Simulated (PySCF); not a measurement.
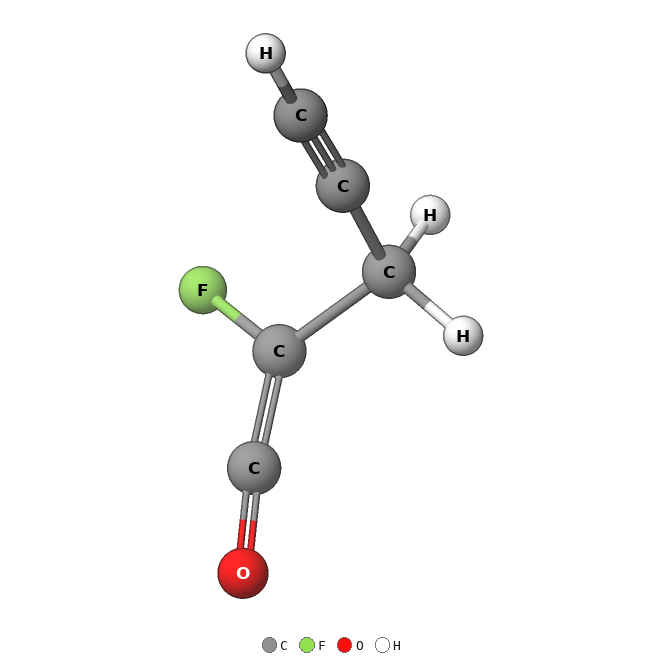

A ball-and-stick model of a molecule. Multiple sticks mark multiple bonds (one Kekulé form).

The geometry was computed by an optimisation with GFN2-xTB. No frequency run is at hand to confirm it as a minimum.

> Which formula does it have?

C5H3FO, 10 atoms: 5 carbon, 3 hydrogen, 1 fluorine and 1 oxygen.

> How many atoms are distinct by symmetry?

10: 1 C, 1 C, 1 C, 1 C, 1 F, 1 C, 1 O, 1 H, 1 H, 1 H.

> Does it have rings?

It has no ring.

> Count the bonded pairs by element.

4 C–C, 3 C–H, 1 C–F, 1 C–O.

More results for the same structure follow; atom numbers are the same in all pictures, views and colours differ.

## Geometry

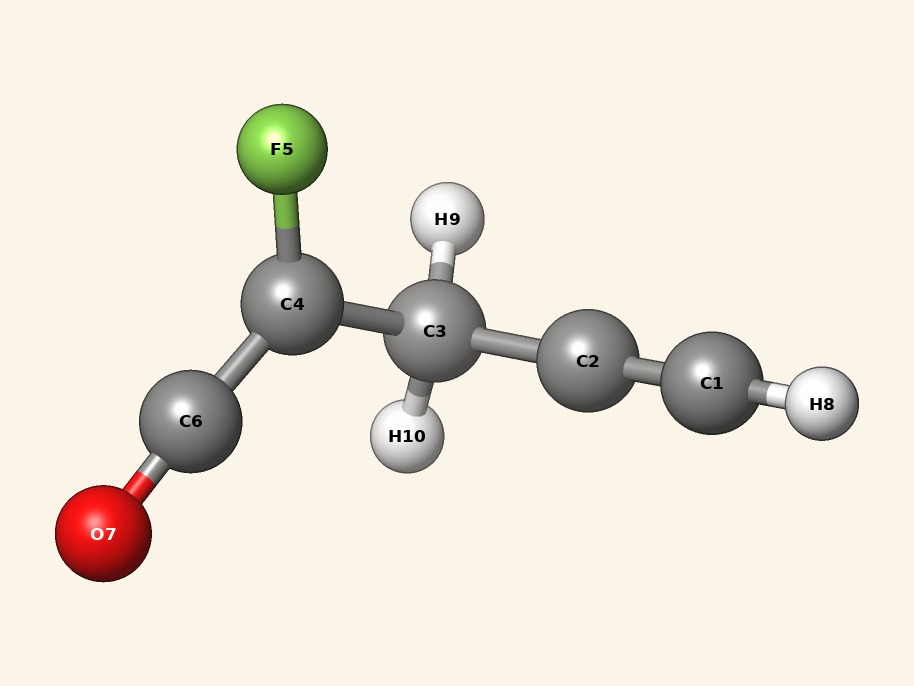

No frequency run is at hand to confirm it as a minimum.

Which atoms are bonded, and how long are the bonds?

| bond | length (Å) | order |
| --- | --- | --- |
| C1–C2 | 1.196 | triple |
| C1–H8 | 1.049 | single |
| C2–C3 | 1.451 | single |
| C3–C4 | 1.512 | single |
| C3–H9 | 1.094 | single |
| C3–H10 | 1.092 | single |
| C4–F5 | 1.363 | single |
| C4–C6 | 1.302 | double |
| C6–O7 | 1.165 | double |

## Spin–spin coupling

No frequency run is at hand to confirm it as a minimum. Method: B3LYP/pcJ-1 indirect spin-spin coupling, non-relativistic, gas phase (PySCF 2.14.0). Isotopes: 13C, 19F, 1H, 17O.

Give the spin–spin coupling constants of these pairs, with the number of bonds between them: C4/F5, F5/C6, C2/F5, F5/H9.

```csv
pair,bonds apart,J (Hz)
"C4, F5",1,−268.2
"F5, C6",2,58.1
"C2, F5",3,−4.5
"F5, H9",3,13.9
```

Density functionals are unreliable for couplings to fluorine, so those rows may be far off.

## NMR shielding

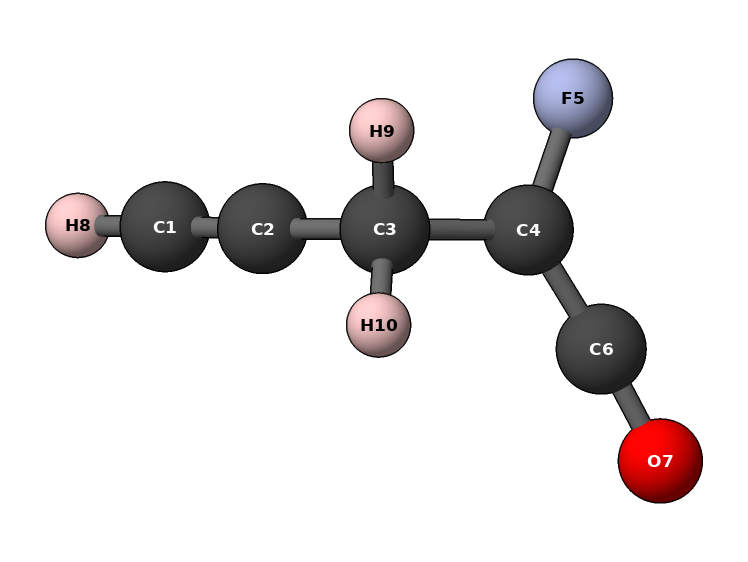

No frequency run is at hand to confirm it as a minimum. Properties computed with GIAO PBE0/pcSseg-1 NMR shielding, non-relativistic, gas phase (PySCF 2.14.0). Principal shieldings σ11 ≤ σ22 ≤ σ33, span Ω = σ33 − σ11, skew κ = 3(σiso − σ22)/Ω.

Give the shielding tensors of the F atoms.

```
atom    σ11    σ22    σ33   σiso      Ω     κ
  F5  299.3  401.3  747.2  482.6  447.9  0.54
```

Shieldings and span in ppm.

## Electronic properties

No frequency run is at hand to confirm it as a minimum. Properties computed with CAM-B3LYP/def2-SVPD, gas phase (PySCF 2.14.0). Excitations: vertical, linear response.

> Give the brightest of the 8 lowest singlets at this level.

7.37 eV.

> What is the HOMO energy (Kohn–Sham orbital)?

−8.38 eV.

> Give the lowest vertical singlet excitation at this level.

2.60 eV.

> Estimate the mean static polarisability.

59.9 bohr³.

## Quadrupole coupling

No frequency run is at hand to confirm it as a minimum. Electric field gradients from the ground-state density, B3LYP/pcJ-1 (PySCF 2.14.0), non-relativistic apart from any core potentials.

Give the largest field-gradient component, the quadrupole coupling constant and the asymmetry for 17O at O7 (Q = −25.6 mb).

```csv
atom,V_zz (a.u.),e²qQ/h (MHz),η
O7,−1.419,8.53,0.55
```

Wall time of the runs with 10 atoms in the input: PBE0/pcSseg-1 NMR shielding, 25 s; B3LYP/pcJ-1 indirect spin-spin coupling, 40 s; TDDFT CAM-B3LYP/def2-SVPD, 41 s. They ran on one thread of Arm Neoverse N1. This isn't a like-for-like benchmark. The hosts were shared with other jobs, which can slow a run.
